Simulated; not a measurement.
**Run report: Al₃Si₈N₃, single-point calculation**

The run: single-point calculation of Al₃Si₈N₃ (disordered cell, 14 atoms in the cell). Method and program: DFT PBE, scalar-relativistic, plane waves, PAW, no spin polarisation.

It belongs to a series of runs on one base structure; here: last frame at 2880 K on a finer mesh. Figures and captions count atoms from 1; the log counts them from 0 in places.

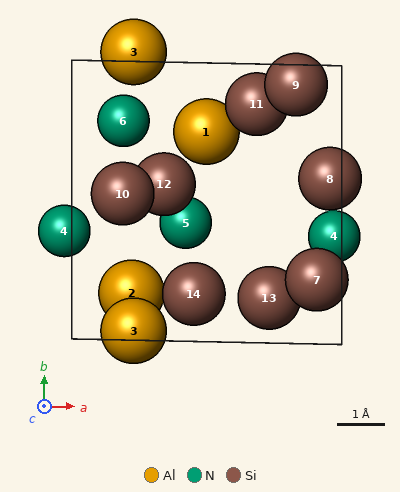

The structure as given in the input (spheres-only view of the cell of the calculation, along the c axis; atoms are numbered from 1 in the order of the input).

Results in brief

| quantity | value |
| --- | --- |
| outcome | converged |
| electrons treated | 56 |
| free energy | −7843.9030 eV |
| Fermi energy | 7.284 eV |
| gap on the k-point mesh | none (metallic) |
| pressure | 1.11 GPa |
| largest force (length of the vector) | 3.675 eV/Å |
| hardware | 2 threads of Arm Neoverse V1, 24 GiB of memory available, shared host |
| wall time | 23 s (CPU time 47 s) |
| peak memory | 0.62 GiB |

Input
```yaml
crystal:
  lattice:
    - [5.773205, -0.064851, -0.251537]
    - [-0.064851, 5.947139, 0.068497]
    - [-0.251537, 0.068497, 6.527354]
  atoms:
    - { symbol: Al, position: [0.4993919174, 0.7539144083, 0.0960498851] }
    - { symbol: Al, position: [0.2217106028, 0.169638872, 0.2320912229] }
    - { symbol: Al, position: [0.2295615727, 0.0340960843, 0.797270459] }
    - { symbol: "N", position: [0.9727448699, 0.3870022331, 0.1826164729] }
    - { symbol: "N", position: [0.422330807, 0.4256603021, 0.1068462494] }
    - { symbol: "N", position: [0.1920496876, 0.7862022554, 0.1401408871] }
    - { symbol: Si, position: [0.9078780503, 0.2308111269, 0.5342313989] }
    - { symbol: Si, position: [0.9573170247, 0.5943078672, 0.4309505834] }
    - { symbol: Si, position: [0.8312271692, 0.9289895649, 0.8356535725] }
    - { symbol: Si, position: [0.1890926418, 0.5250759033, 0.9591358805] }
    - { symbol: Si, position: [0.6857290222, 0.8558638616, 0.4965667452] }
    - { symbol: Si, position: [0.3418654017, 0.5618143059, 0.5367597175] }
    - { symbol: Si, position: [0.7320645857, 0.1618713992, 0.1164577958] }
    - { symbol: Si, position: [0.4525105333, 0.1705334416, 0.5082125575] }
basis:
  ecutwfc: 420
kpoints:
  mp_grid: { grid: [4, 4, 4] }
hamiltonian:
  xc: pbe
scf:
  occupations: { method: fermi_dirac, width: 0.2482 }
output:
  forces: true
  stress: true
  eigenvalues: true
  populations: true
  write_density: true
  write_potential: true
  elf: true
  volumetric_format: npy
```

Launched with:
```bash
dft run input.yaml --threads 2 --pin off --max-ram 5120MiB --backend cpu --events-out ev --progress --plain --runs-dir out
```

The program's output
```
band count auto-derived: 45 (N_el = 56.0; filled up to band 28; 42 by the electrons, moments and atoms)
Engine: dft, aarch64-unknown-linux-gnu
Pseudopotentials: kind: paw
Pseudopotential: Al, paw, valence charge 3, recommended cutoff 420 eV (normal), Al.paw
Pseudopotential: N, paw, valence charge 5, recommended cutoff 420 eV (normal), N.paw
Pseudopotential: Si, paw, valence charge 4, recommended cutoff 420 eV (normal), Si.paw
Functional definition: PBE
  parameter kappa = 0.804
  parameter beta = 0.06672455060314922
  exchange = pbe_x(kappa = kappa, mu = beta*pi^2/3)
  correlation = pbe_c(beta = beta)
Crystal: 14 atoms, lattice volume = 223.682 Å³
Basis set: ecut = 420 eV, 4347 PW (Γ), exchange–correlation on 80×80×90 points (8 copies of the dense FFT grid, shifted against one another)
Bands: 45, of which v1, the nominal top of the filled ones, is band 28 counted from 1 (27 counted from 0)
Symmetry: 1 space group operations
Space group: P1 (ITA 1), of the structure as read, at distance tolerance 6.1e-5 Å
k-points: 36 of 64 (time reversal used)
Non-local potential: Al, projectors of the file, l = 0: 2, l = 1: 2, l = 2: 1
Non-local potential: N, projectors of the file, l = 0: 2, l = 1: 2, l = 2: 1
Non-local potential: Si, projectors of the file, l = 0: 2, l = 1: 2, l = 2: 2
PAW form: soft (Blöchl's): semilocal exchange-correlation on the pseudo side does not see the compensation charge
PAW one-centre angular grid: Al, 110 points (default); XC on 64 Gauss nodes
PAW one-centre angular grid: N, 110 points (default); XC on 64 Gauss nodes
PAW one-centre angular grid: Si, 110 points (default); XC on 64 Gauss nodes
Initial density: superposition of atomic densities (neutral atoms: chi_scale 0, normalization atom), corrected by the library's trained network
Initial wavefunctions: pseudopotential atomic-orbital guess
Functional: x = pbe(κ = 0.804, μ = 0.2195149727645171), c = pbe(β = 0.06672455060314922)
SCF iter   1: F=—  HF=-7843.918542 eV  |F-HF|=—  |Δ(HF+E_count)|=         —  Δρ=4.99e-3  dr2=1.06e-1  ethr=1.77e-3  ⟨swp⟩=7.4  Hψ=8144  notcnv=0
preconditioner: auto → Kerker (q_TF=auto, 2.166 Å⁻¹)  [metal: Δε(μ)=0.013 eV  Ē_g=8.889 eV  σ=0.248 eV  W_gap=0.01  n_scr=32 (ndim 8)  ℏωp=18.6 eV  f_vac=0.002  D(μ)=5.74/eV (n_scr^D=32)]
SCF iter   2: F=—  HF=-7843.908616 eV  |F-HF|=—  |Δ(HF+E_count)|=   9.93e-3  Δρ=2.74e-3  dr2=3.67e-2  ethr=1.89e-4  ⟨swp⟩=1.0  Hψ=1908  notcnv=0
SCF iter   3: F=—  HF=-7843.903190 eV  |F-HF|=—  |Δ(HF+E_count)|=   5.43e-3  Δρ=4.44e-4  dr2=5.24e-4  ethr=6.55e-5  ⟨swp⟩=2.2  Hψ=2290  notcnv=0
SCF iter   4: F=—  HF=-7843.903112 eV  |F-HF|=—  |Δ(HF+E_count)|=   7.79e-5  Δρ=1.27e-4  dr2=8.35e-5  ethr=9.36e-7  ⟨swp⟩=2.7  Hψ=2870  notcnv=0
SCF iter   5: F=—  HF=-7843.902982 eV  |F-HF|=—  |Δ(HF+E_count)|=   1.30e-4  Δρ=3.98e-5  dr2=6.67e-6  ethr=1.49e-7  ⟨swp⟩=2.1  Hψ=2460  notcnv=0
SCF iter   6: F=—  HF=-7843.902983 eV  |F-HF|=—  |Δ(HF+E_count)|=   1.56e-6  Δρ=1.11e-5  dr2=5.96e-7  ethr=1.19e-8  ⟨swp⟩=2.9  Hψ=2867  notcnv=0
SCF iter   7: F=-7843.902984 eV  HF=-7843.902983 eV  |F-HF|=3.69e-8  |Δ(HF+E_count)|=   3.58e-7  Δρ=3.50e-6  dr2=6.87e-8  ethr=1.79e-10  ⟨swp⟩=12.9  Hψ=12213  notcnv=0
SCF 1 converged in 7 iterations: F = -7843.902984 eV  dr2 = 6.87e-8
  greatest PAW one-centre occupation: 0.818 electrons in one spin orbital (limit 2), on the N atom at site 5 (counted from 0), in its partial waves of l = 0
```

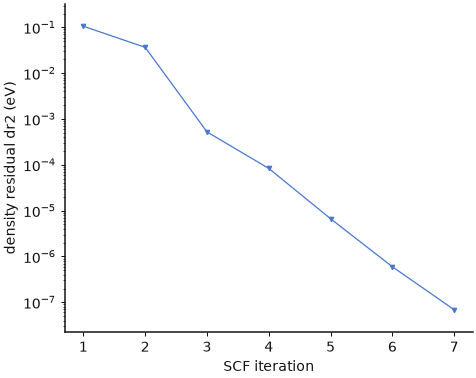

Convergence of the self-consistent field: density residual dr2 against the SCF iteration. The residual falls at every step.

```
SCF converged after 7 iterations
Free energy (F): -7843.902984 eV
Harris-Foulkes:  -7843.902983 eV  (|F-HF|=3.69e-8)
Internal energy: -7842.753312 eV  (E = F + TS)
E sigma→0 (E₀):  -7843.328148 eV
Entropy (-TS):   -1.149672 eV (-82.119 meV/atom)
Fermi energy:    7.284467 eV
--- Per-component energies (eV) ---
  E_band       = 75.329297
  E_kinetic    = 777.708789
  E_local      = -1192.521531  (includes V_loc(G=0)·N_el)
  E_nonlocal   = 375.568015
  E_hartree    = 443.105638
  E_xc         = -739.994922
  E_vxc        = -688.351109  (∫ρ·V_xc dr)
  E_paw        = -5881.292106  (= ΣΔE_a)
  E_vpaw       = -83.287044  (= ΣTr[D̂ρ^β])
  E_aug_tail   = 0.000319  (compensation charges beyond the density's cutoff)
  E_ewald      = -1625.327514
  E_smearing   = -1.149672  (= −TS)
  E_closure    = -0.000000  (closes the sum)
  Σ components = -7843.902984   (vs F -7843.902984, Δ=0.00e0)
--- Forces (eV/Å), atoms counted from 1 ---
  atom   1  Al     2.18730856     0.03093207     1.10332561
  atom   2  Al    -1.33317759    -0.21440593    -2.99526171
  atom   3  Al     0.63127032    -0.31237924     0.00012673
  atom   4  N     -1.25657776    -0.86309124    -0.95952192
  atom   5  N      2.42256364    -1.24247439     0.26253984
  atom   6  N     -0.30450192     1.35396161    -0.57528508
  atom   7  Si    -0.74147927    -1.26169220     0.81093642
  atom   8  Si     0.71573862    -0.30671040    -2.10214421
  atom   9  Si    -0.79706115    -0.04774259     0.74027303
  atom  10  Si    -3.13942996     0.29264818    -0.13640402
  atom  11  Si    -0.63692995    -0.88229780    -0.83169147
  atom  12  Si     0.93465583     0.59758674     1.13785711
  atom  13  Si    -0.25238881     1.95203406     0.34831328
  atom  14  Si     1.57000585     0.90361010     3.19698827
  max |Σ_I F_I| component: 5.19e-5 eV/Å
--- Stress (GPa, compression-positive) ---
        6.143055      -1.909787       7.894572
       -1.909787      -4.584778      -2.893825
        7.894572      -2.893821       1.773865
  P = ⅓ Tr σ = 1.1107 GPa (11.107 kbar)
--- Band table (eV; the first three rows and the last of 36) ---
  k-point 0: bands = ["-9.5104", "-7.9740", "-6.9808", "-4.4844", "-2.5673", "-1.6095", "-1.1877", "-0.6816", "-0.3364", "0.2715", "1.1336", "1.5454", "1.7720", "1.9125", "2.5741", "2.6353", "2.9584", "3.2057", "3.8394", "4.1007", "4.2896", "4.4669", "4.6455", "5.5199", "5.8871", "6.1761", "6.7474", "7.0516", "7.2298", "7.6799", "8.3818", "9.0434", "9.4681", "9.6509", "9.8945", "10.2570", "10.7793", "11.1596", "11.4074", "11.6770", "12.0538", "12.1907", "12.4763", "12.6755", "12.9295"]
  k-point 1: bands = ["-9.5010", "-7.9773", "-6.9781", "-4.5440", "-2.5691", "-1.6006", "-1.2028", "-0.7177", "-0.4174", "0.3486", "1.1655", "1.6064", "1.8361", "2.1329", "2.5238", "2.7153", "2.9312", "3.3477", "3.7852", "4.0470", "4.1475", "4.7047", "4.9398", "5.1494", "5.7299", "6.1095", "6.5545", "7.2617", "7.3488", "7.8338", "8.1397", "8.6036", "8.7396", "9.4678", "10.0854", "10.5024", "10.9187", "11.1050", "11.5133", "11.6977", "11.9040", "12.0956", "12.5329", "12.6760", "13.1154"]
  k-point 2: bands = ["-9.4915", "-7.9808", "-6.9754", "-4.6048", "-2.4371", "-1.8933", "-1.2597", "-0.6812", "-0.1159", "0.3714", "1.0007", "1.6480", "1.7759", "2.2719", "2.5766", "2.8045", "3.1161", "3.5121", "3.6349", "4.0038", "4.2172", "4.6859", "5.1347", "5.4709", "5.4897", "5.8095", "6.1389", "7.0434", "7.2896", "7.7389", "7.9965", "8.7786", "9.2453", "9.4453", "9.8024", "10.2669", "10.8115", "10.9668", "11.2687", "11.4788", "11.8594", "12.2080", "12.4592", "12.7298", "13.2579"]
  k-point 35: bands = ["-9.2560", "-8.2386", "-7.1299", "-3.6591", "-3.1302", "-2.1802", "-2.0609", "-1.4487", "0.3424", "0.5023", "1.2717", "1.7996", "2.1814", "2.6097", "2.8654", "3.2066", "3.4763", "3.7708", "3.8920", "4.3236", "4.5714", "4.8125", "4.9573", "5.4161", "5.5604", "5.9537", "6.4234", "6.8273", "7.4829", "7.9896", "8.0951", "8.4145", "8.6902", "9.1523", "9.4876", "9.6319", "10.1196", "10.4033", "10.7166", "11.1061", "11.6786", "12.2306", "12.2807", "12.5693", "12.7215"]
--- Löwdin populations: 14 sites ---
  site symbol       q [e]
     0     Al      2.4598
     1     Al      2.3385
     2     Al      2.8189
     3      N      5.7572
     4      N      5.8349
     5      N      5.7768
     6     Si      3.8845
     7     Si      3.6230
     8     Si      4.0108
     9     Si      3.2763
    10     Si      3.9320
    11     Si      3.8326
    12     Si      3.5035
    13     Si      4.1077
  spilling = 0.015064 (of n_electrons = 56.000000)
```

File populations.tsv
```
# site	symbol	l	j	q
# orbitals = lowdin
# n_electrons = 56.000000
# spilling = 0.015064
0	Al	0_3S	-	0.815394
0	Al	1_3P	-	1.644368
1	Al	0_3S	-	0.727614
1	Al	1_3P	-	1.610874
2	Al	0_3S	-	1.039482
2	Al	1_3P	-	1.779418
3	N	0_2S	-	1.589368
3	N	1_2P	-	4.167867
4	N	0_2S	-	1.545665
4	N	1_2P	-	4.289255
5	N	0_2S	-	1.647683
5	N	1_2P	-	4.129121
6	Si	0_3S	-	1.379351
6	Si	1_3P	-	2.505173
7	Si	0_3S	-	1.228022
7	Si	1_3P	-	2.394933
8	Si	0_3S	-	1.342629
8	Si	1_3P	-	2.668145
9	Si	0_3S	-	1.176049
9	Si	1_3P	-	2.100243
10	Si	0_3S	-	1.256171
10	Si	1_3P	-	2.675848
11	Si	0_3S	-	1.409475
11	Si	1_3P	-	2.423111
12	Si	0_3S	-	1.357551
12	Si	1_3P	-	2.145919
13	Si	0_3S	-	1.236020
13	Si	1_3P	-	2.871671
```

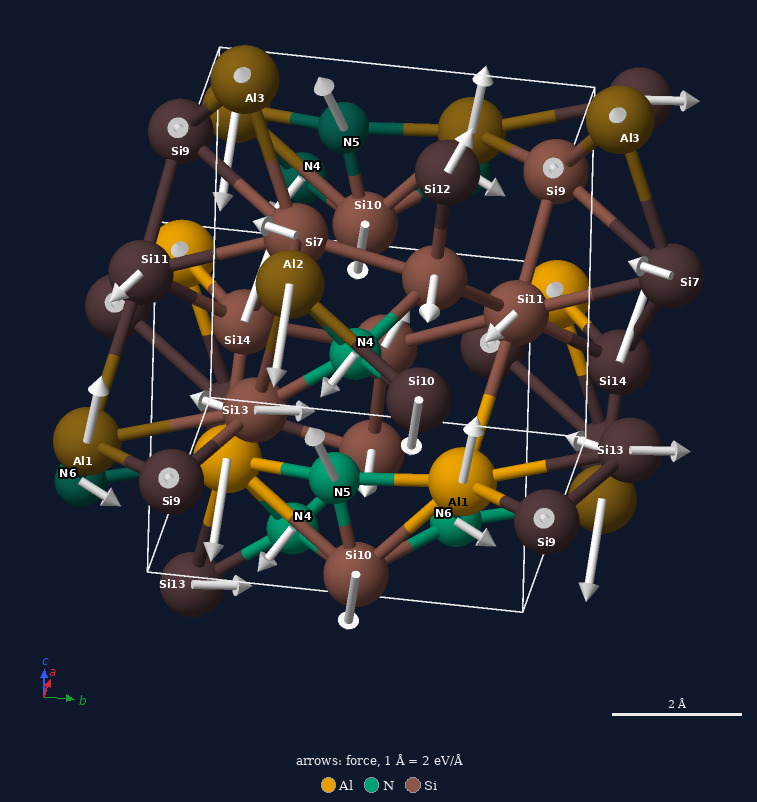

Forces on the atoms as white arrows (ball-and-stick view of the cell of the calculation, seen at an oblique angle; neighbours outside the cell are drawn fainter; atoms are numbered from 1 in the order of the input). The largest act on Si14 (3.67 eV/Å); Al2 (3.29 eV/Å); Si10 (3.16 eV/Å); N5 (2.74 eV/Å), among others. The geometry is not a stationary point of this energy.

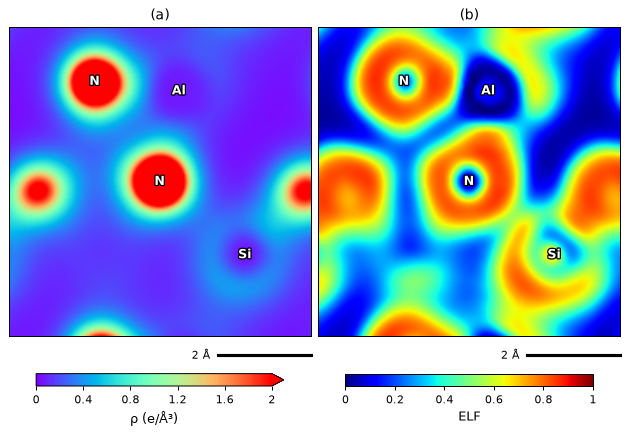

(a) valence charge density (pseudo); (b) ELF on the (001) plane of the calculation cell. The plane passes through Al, N and Si nuclei. Al–N (1.84 Å): ρ at the midpoint is about 0.74 e/Å³; the ELF is about 0.85 at the midpoint. Away from the nuclei the density in this plane falls to 0.04 e/Å³ at its lowest. The fields are those of the smooth PAW valence density.
